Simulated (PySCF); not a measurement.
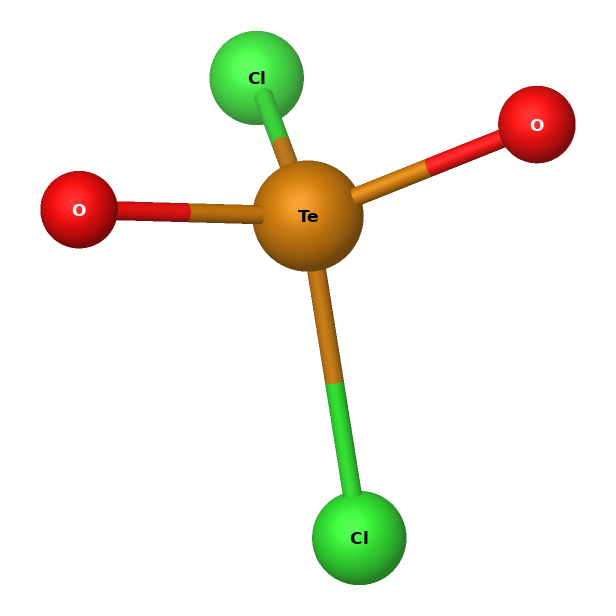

Ball-and-stick drawing of a structure. Every bond is drawn as one stick, whatever its order.

Computed geometry: PBE0/def2-SVP with core potentials optimisation.

What is the molecular formula?

TeCl2O2, 5 atoms: 1 tellurium, 2 chlorine and 2 oxygen.

What is the point group of this geometry?

C2v.

Count the bonded pairs by element.

2 O–Te, 2 Cl–Te. Sticks follow a distance rule.

More results for the same structure follow; atom numbers are the same in all pictures, views and colours differ.

**Shape**

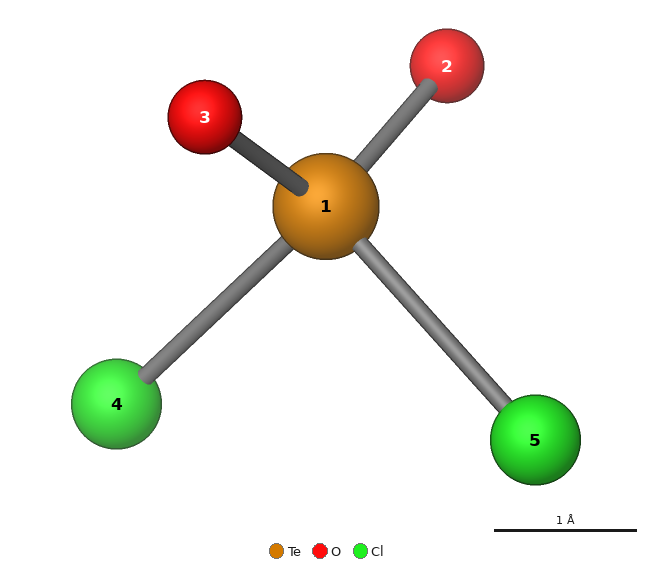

Atoms carry their numbers in the input.

List the bonds and their lengths.

```csv
bond,length (Å)
Te1–O2,1.799
Te1–O3,1.799
Te1–Cl4,2.341
Te1–Cl5,2.341
```

**Vibrations**

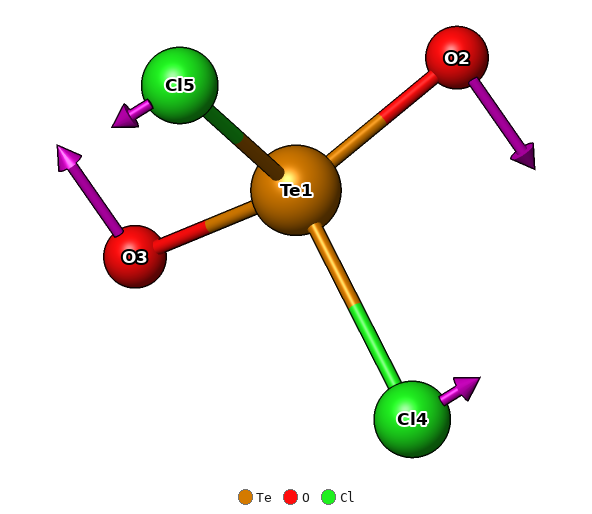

The arrows show one normal mode. Harmonic vibrations computed with RKS-based PBE0, Te def2-SVP with ECP28, O def2-SVP, Cl def2-SVP; scalar-relativistic core potentials; density fitting (PySCF 2.14.0) at a stationary point of the same level.

Describe the motion.

Mostly Cl–Te–O bending.

Estimate its harmonic wavenumber.

155 cm⁻¹, symmetry a2 in C2v, infrared intensity 0.0 km/mol; it is mode 2 of 9 counted from the lowest.

**Dipole moment**

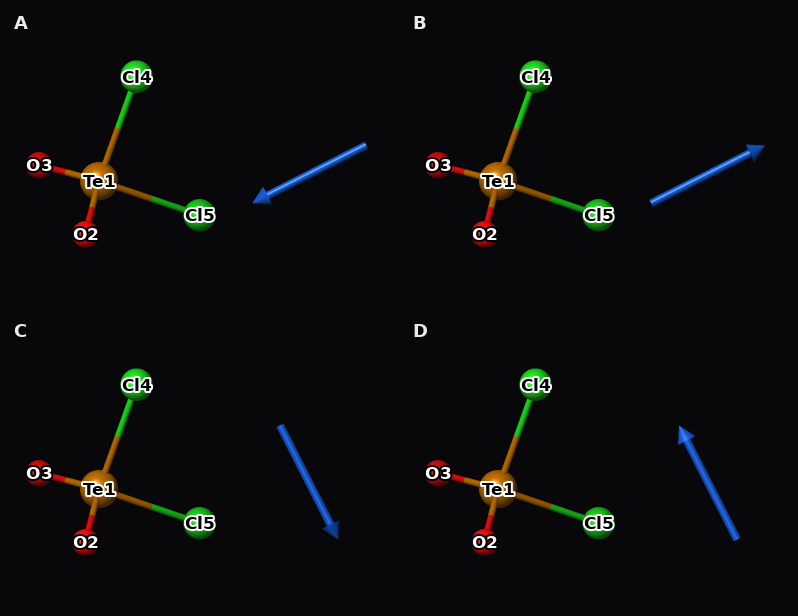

The same molecule four times, each with an arrow. Level of theory: RKS-based PBE0, Te def2-SVP with ECP28, O def2-SVP, Cl def2-SVP; scalar-relativistic core potentials; density fitting (PySCF 2.14.0).

Which arrow points along the dipole moment, from the negative to the positive end?

B. The dipole moment is 1.54 D; it points from the side of O2, O3 to the side of Cl4, Cl5 (the outermost atoms at the two ends).

**Charges**

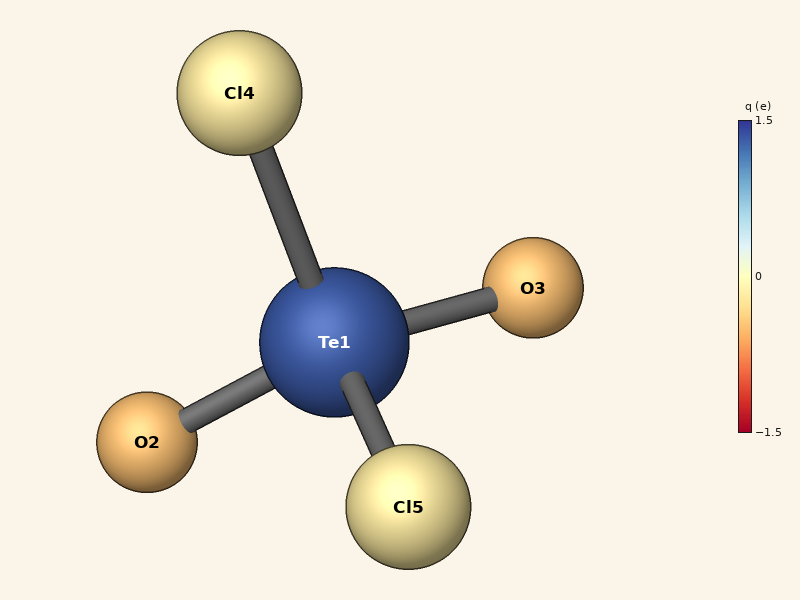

Atoms are coloured by their Mulliken charges. Level of theory: RKS-based PBE0, Te def2-SVP with ECP28, O def2-SVP, Cl def2-SVP; scalar-relativistic core potentials; density fitting (PySCF 2.14.0).

Give the Mulliken charges atom by atom.

| atom | value (e) |
| --- | --- |
| Te1 | 1.31 |
| O2 | −0.48 |
| O3 | −0.48 |
| Cl4 | −0.18 |
| Cl5 | −0.18 |

**Thermal motion**

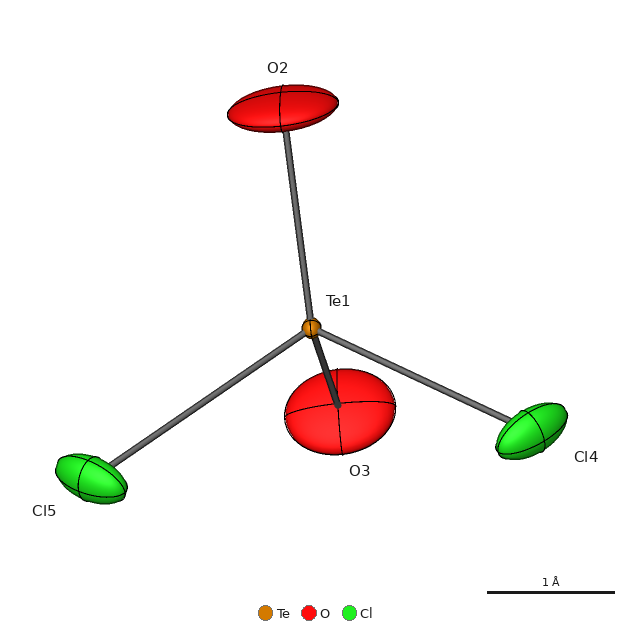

Displacement ellipsoids at the 50 % level, enlarged 2 times, from the internal vibrations of the free molecule (harmonic, no overall translation or rotation; no half-axis is drawn under 0.075 Å). Vibrations computed with RKS-based PBE0, Te def2-SVP with ECP28, O def2-SVP, Cl def2-SVP; scalar-relativistic core potentials; density fitting (PySCF 2.14.0). Temperature: 600 K.

Which atom moves most?

O2, O3, with U_eq = 0.0126 Å².

List U_eq and the three principal root-mean-square amplitudes for each kind of atom.

| atom | U_eq (Å²) | rms amplitudes (Å) |
| --- | --- | --- |
| Te1 | 0.00074 | 0.023, 0.026, 0.032 |
| O2, O3 | 0.0126 | 0.044, 0.124, 0.142 |
| Cl4, Cl5 | 0.0062 | 0.054, 0.063, 0.109 |

Mulliken values depend strongly on the basis set and can even reverse the polarity of a bond.

Run time: the PySCF run behind this (5 atoms in its input) took 29 s of wall time on 4 threads (processor not recorded).
